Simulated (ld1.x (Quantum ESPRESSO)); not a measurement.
Pseudopotential generation for Co

- system: cobalt (Co, Z = 27), core [Ar], reference valence 3d7 4s1 4p1, valence charge 9.
- method: ultrasoft potential, LDA (PZ), scalar-relativistic, made with ld1.x (Quantum ESPRESSO) 7.5

**The input**
```
 &input
   title='Co', zed=27., rel=1, dft='PZ', iswitch=3,
   config='[Ar] 3d7 4s1 4p1',
   nld=3, rlderiv=2.95, eminld=-3.0, emaxld=5.0, deld=0.02
 /
 &inputp
   pseudotype=3, tm=.true., lloc=-2, rcloc=0.70,
   nlcc=.false.,
   which_augfun='PSQ', rmatch_augfun_nc=.true.,
   file_pseudopw='Co.UPF', file_wfcaegen='ae.wfc', file_wfcncgen='nc.wfc', file_beta='beta', file_chi='chi', file_wfcusgen='us.wfc'
 /
6
4S  1  0   1.00   0.00  1.40  1.75  0.0
4S  1  0   0.00  -0.15  1.40  1.75  0.0
4P  2  1   1.00   0.00  1.95  2.70  0.0
4P  2  1   0.00   0.30  1.95  2.70  0.0
3D  3  2   7.00   0.00  0.75  0.90  0.0
3D  3  2   0.00   0.05  0.75  0.90  0.0
 &test
   configts(1)='3d7 4s1 4p1'
 /
```

Hardware: 1 CPU thread, shared host.

Run as:
```bash
ld1.x < Co.in > Co.out
```

**Output**
```
     Program LD1 v.7.5
     --------------------------- All-electron run ----------------------------

     Co
     scalar relativistic calculation

     atomic number is 27.00
     dft =PZ   lsd =0 sic =0 latt =0  beta=0.20 tr2=1.0E-14
     Exchange-correlation= PZ
                           (   1   1   0   0   0   0   0)
     mesh =1193 r(mesh) =  99.89935 a.u. xmin = -7.00 dx = 0.01250
     1 Ry =  13.60569312 eV, c = 137.03599908

     n l     nl                  e(Ry)          e(Ha)          e(eV)
     1 0     1S 1( 2.00)      -557.0165      -278.5083     -7578.5959
     2 0     2S 1( 2.00)       -66.0640       -33.0320      -898.8466
     2 1     2P 1( 6.00)       -56.6831       -28.3416      -771.2130
     3 0     3S 1( 2.00)        -7.6226        -3.8113      -103.7109
     3 1     3P 1( 6.00)        -4.9506        -2.4753       -67.3564
     3 2     3D 1( 7.00)        -0.7532        -0.3766       -10.2476
     4 0     4S 1( 1.00)        -0.5026        -0.2513        -6.8381
     4 1     4P 1( 1.00)        -0.1661        -0.0831        -2.2602

     final scf error:  8.2E-15 reached in  28 iterations

     Etot =   -2781.221798 Ry,   -1390.610899 Ha,  -37840.450296 eV

     Ekin =    2815.882325 Ry,    1407.941162 Ha,   38312.030783 eV
     Encl =   -6664.328167 Ry,   -3332.164084 Ha,  -90672.803914 eV
     Eh   =    1180.893753 Ry,     590.446876 Ha,   16066.878013 eV
     Exc  =    -113.669709 Ry,     -56.834854 Ha,   -1546.555178 eV

     normalization and overlap integrals

     s(1S/1S) =  1.000000  <r> =   0.0563  <r2> =    0.0043  r(max) =   0.0370
     s(2S/2S) =  1.000000  <r> =   0.2560  <r2> =    0.0774  r(max) =   0.2131
     s(2P/2P) =  1.000000  <r> =   0.2252  <r2> =    0.0623  r(max) =   0.1723
     s(3S/3S) =  1.000000  <r> =   0.7753  <r2> =    0.6949  r(max) =   0.6731
     s(3P/3P) =  1.000000  <r> =   0.8171  <r2> =    0.7891  r(max) =   0.6816
     s(3D/3D) =  1.000000  <r> =   1.0592  <r2> =    1.5074  r(max) =   0.6648
     s(4S/4S) =  1.000000  <r> =   2.7869  <r2> =    9.0353  r(max) =   2.2629
     s(4P/4P) =  1.000000  <r> =   4.0063  <r2> =   19.1881  r(max) =   3.0546

     ------------------------ End of All-electron run ------------------------

     --------------------- Generating US pseudopotential ---------------------

      Generating local potential from pseudized AE potential:
      Matching radius rcloc =   0.7000
      Enforcing V''(0)=0 (lloc=-2)

      Local pseudo, rcloc= 0.708 Estimated cut-off energy=    61.26 Ry
      Wfc-us  4S rcutus= 1.740  Estimated cut-off energy=    39.38 Ry
      Wfc-us  4S rcutus= 1.740  Estimated cut-off energy=    39.74 Ry
      Wfc-us  4P rcutus= 2.730  Estimated cut-off energy=     9.88 Ry
      Wfc-us  4P rcutus= 2.730  Estimated cut-off energy=    10.70 Ry
      Wfc-us  3D rcutus= 0.909  Estimated cut-off energy=   136.89 Ry
      Wfc-us  3D rcutus= 0.909  Estimated cut-off energy=   139.61 Ry

     Q pseudized with Bessel functions
     Expected ecutrho=    4203.7660 due to l1=  2   l2=  2

       Warning: n=1, l=0 expected 0 nodes, found 1
       Setting wfc to zero for this iteration
       (This warning will only be printed once per wavefunction)

       Zero norm: self consistency problem; state:  2 (l=  0, j=0.0)

     ------------------- End of pseudopotential generation -------------------

     --------------------------- All-electron run ----------------------------

     Co
     scalar relativistic calculation

     atomic number is 27.00
     dft =PZ   lsd =0 sic =0 latt =0  beta=0.20 tr2=1.0E-14
     Exchange-correlation= PZ
                           (   1   1   0   0   0   0   0)
     mesh =1193 r(mesh) =  99.89935 a.u. xmin = -7.00 dx = 0.01250
     1 Ry =  13.60569312 eV, c = 137.03599908

     n l     nl                  e(Ry)          e(Ha)          e(eV)
     1 0     1S 1( 2.00)      -557.0165      -278.5083     -7578.5959
     2 0     2S 1( 2.00)       -66.0640       -33.0320      -898.8466
     2 1     2P 1( 6.00)       -56.6831       -28.3416      -771.2130
     3 0     3S 1( 2.00)        -7.6226        -3.8113      -103.7109
     3 1     3P 1( 6.00)        -4.9506        -2.4753       -67.3564
     3 2     3D 1( 7.00)        -0.7532        -0.3766       -10.2476
     4 0     4S 1( 1.00)        -0.5026        -0.2513        -6.8381
     4 1     4P 1( 1.00)        -0.1661        -0.0831        -2.2602

     final scf error:  8.2E-15 reached in  28 iterations

     Etot =   -2781.221798 Ry,   -1390.610899 Ha,  -37840.450296 eV

     Ekin =    2815.882325 Ry,    1407.941162 Ha,   38312.030783 eV
     Encl =   -6664.328167 Ry,   -3332.164084 Ha,  -90672.803914 eV
     Eh   =    1180.893753 Ry,     590.446876 Ha,   16066.878013 eV
     Exc  =    -113.669709 Ry,     -56.834854 Ha,   -1546.555178 eV

     normalization and overlap integrals

     s(1S/1S) =  1.000000  <r> =   0.0563  <r2> =    0.0043  r(max) =   0.0370
     s(2S/2S) =  1.000000  <r> =   0.2560  <r2> =    0.0774  r(max) =   0.2131
     s(2P/2P) =  1.000000  <r> =   0.2252  <r2> =    0.0623  r(max) =   0.1723
     s(3S/3S) =  1.000000  <r> =   0.7753  <r2> =    0.6949  r(max) =   0.6731
     s(3P/3P) =  1.000000  <r> =   0.8171  <r2> =    0.7891  r(max) =   0.6816
     s(3D/3D) =  1.000000  <r> =   1.0592  <r2> =    1.5074  r(max) =   0.6648
     s(4S/4S) =  1.000000  <r> =   2.7869  <r2> =    9.0353  r(max) =   2.2629
     s(4P/4P) =  1.000000  <r> =   4.0063  <r2> =   19.1881  r(max) =   3.0546

     ------------------------ End of All-electron run ------------------------

     Computing logarithmic derivative in   2.96072
       Zero norm: self consistency problem; state:  2 (l=  0, j=0.0)

 %%%%%%%%%%%%%%%%%%%%%%%%%%%%%%%%%%%%%%%%%%%%%%%%%%%%%%%%%%%%%%%%%%%%%%%%%%%%%%
     Error in routine chargeps (1):
     negative rho
 %%%%%%%%%%%%%%%%%%%%%%%%%%%%%%%%%%%%%%%%%%%%%%%%%%%%%%%%%%%%%%%%%%%%%%%%%%%%%%

     stopping ...
```

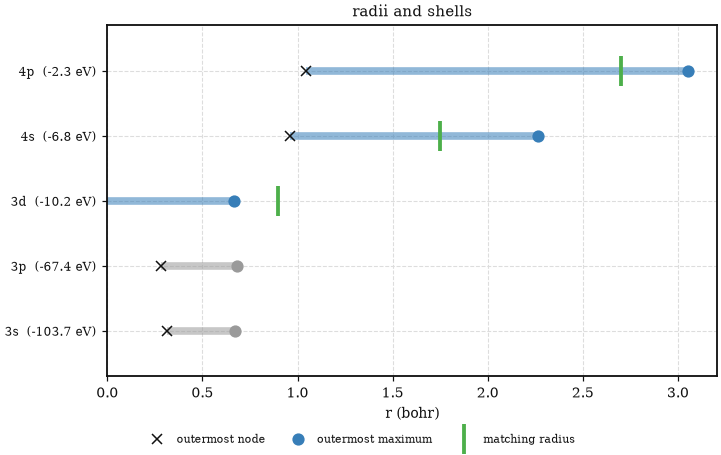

Fig. 1: Outer shells of the all-electron reference atom: each bar runs from the outermost node (or the nucleus) to the outermost maximum of u(r); the tick is the radius chosen for the pseudo-wave. Shells without a tick have no pseudo-wave of their own. Levels, nodes and maxima are from ld1.x, scalar-relativistic.

- Radii against the shells: 3d: 0.90 bohr, outside the maximum; 4s: 1.75 bohr, between node and maximum; 4p: 2.70 bohr, between node and maximum.

**Outcome**

- outcome: ended with an error

**What went wrong**

The generator stopped with the message “chargeps: negative rho”. In words: the spherical valence density built from the smooth waves and the augmentation charge turned negative at some radius.

Timing: the calculation behind this lasted 0.45 s of wall time on one thread (processor not recorded).
